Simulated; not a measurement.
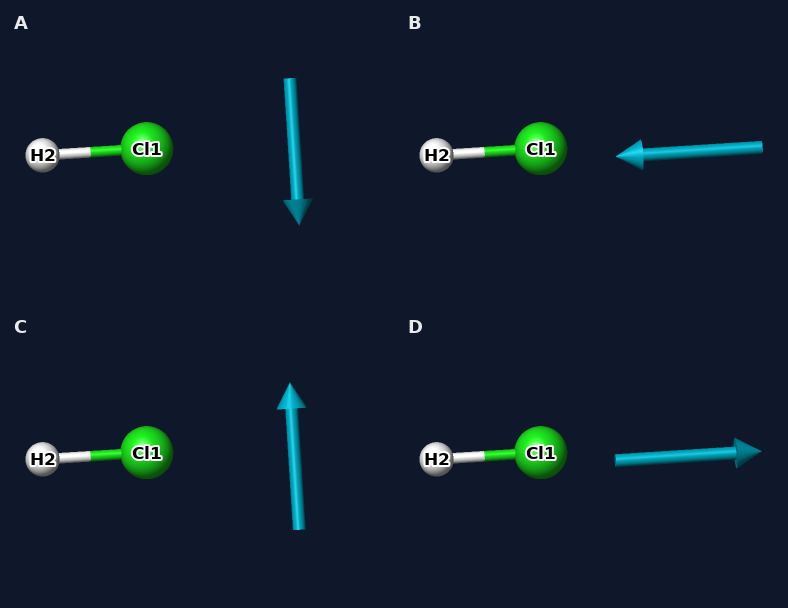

The same molecule four times, each with an arrow. The computed structure is the end point of a PBE0-D4/def2-TZVP optimisation. Level of theory: RKS PBE0-D4/def2-TZVP.

> Which arrow points along the dipole moment, from the negative to the positive end?

B. The dipole moment is 1.26 D; it points from the side of Cl1 to the side of H2 (the outermost atoms at the two ends).

Cost: the PBE0-D4/def2-TZVP relaxation behind this (2 atoms in its input) took 4.1 s on 4 threads of Intel Xeon at 2.5 GHz. The host was shared, and the program was a development build.
